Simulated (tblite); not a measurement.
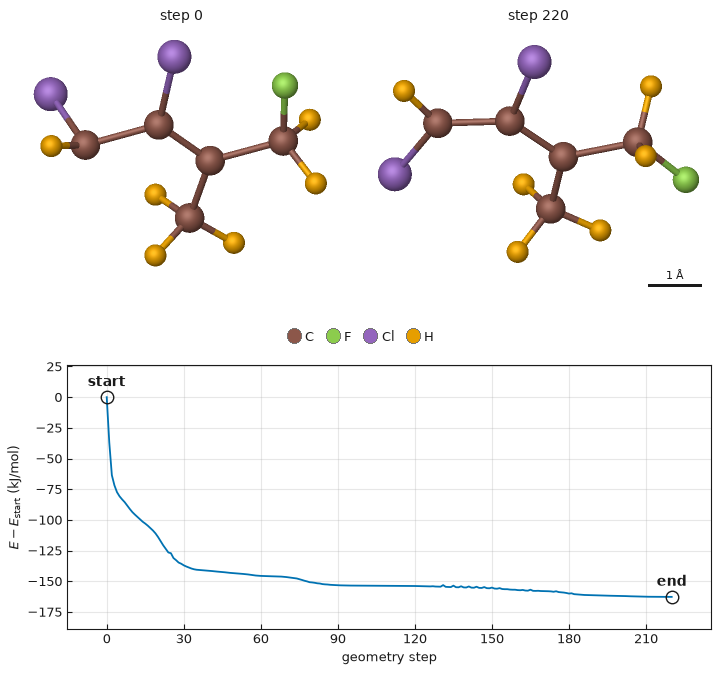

First and last geometry of a relaxation of C$_{5}$H$_{6}$Cl$_{2}$F (multiplicity 2), with the history of the run. A ball-and-stick model, seen from a free direction.

Theory: GFN2-xTB geometry optimisation, gas phase in tblite 0.8.0. 

Question: Read the history and describe the run.

Answer: It converged. The energy falls by 162.7 kJ/mol in 220 geometry steps. The F atom moves most after the best rigid fit: 2.51 Å. By element the largest moves are F 2.51 Å, H 2.24 Å, Cl 1.59 Å, C 0.45 Å. Some distances before and after: Cl–F 2.225 → 4.256 Å, C–C 1.478 → 1.378 Å, C–Cl 1.780 → 1.698 Å, C–C 1.321 → 1.382 Å. Among the angles between lasting bonds that change: C–C–Cl 111.3° → 125.3°, C–C–C 118.5° → 131.3°, Cl–C–C 119.0° → 111.9°. The run took 1.4 s on 1 thread of Arm Neoverse V2, on a shared host.

| step | E − E(0), kJ/mol |
| --- | --- |
| 0 | 0.00 |
| 1 | -37.03 |
| 2 | -63.57 |
| 3 | -71.83 |
| 4 | -77.41 |
| 5 | -80.80 |
| 6 | -83.30 |
| 7 | -85.56 |
| 8 | -88.32 |
| 9 | -91.13 |
| 10 | -93.69 |
| 21 | -117.39 |
| 32 | -138.83 |
| 43 | -142.12 |
| 54 | -144.19 |
| 65 | -145.99 |
| 76 | -148.92 |
| 87 | -152.88 |
| 98 | -153.54 |
| 109 | -153.65 |
| 121 | -153.92 |
| 132 | -154.55 |
| 143 | -155.26 |
| 154 | -156.33 |
| 165 | -156.88 |
| 176 | -158.82 |
| 187 | -161.24 |
| 198 | -161.86 |
| 209 | -162.53 |
| 220 | -162.73 |
